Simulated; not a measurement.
# Bands of SrCl₂ along high-symmetry lines

A single layer of SrCl₂ with a hexagonal cell, 1.9 Å from its lowest to its highest nuclei, with a = 4.933 Å in the plane. The plot shows bands calculated with the LDA functional (a plane-wave cutoff of 420 eV and 6 × 6 × 1 k-points). Dots are the computed points. Zero is the top of the valence band.

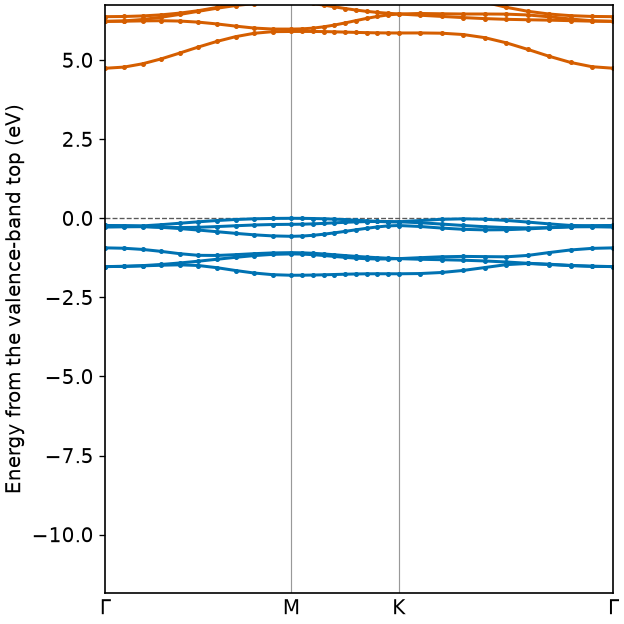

**Where on the path is the highest filled state?** At M.

**Where is the bottom of the conduction band?** At Γ.

**Is the gap on this path direct, and how large is it?** Indirect, 4.74 eV; the smallest vertical gap is 4.97 eV.

LDA as a rule gives too small a gap, so the measured one is probably larger.

Measured cost: 3.8 s on 4 threads of Arm Neoverse V1, shared host (SCF and bands, LDA, SrCl2, 3 atoms, k-mesh 6×6×1, cutoff 420 eV).
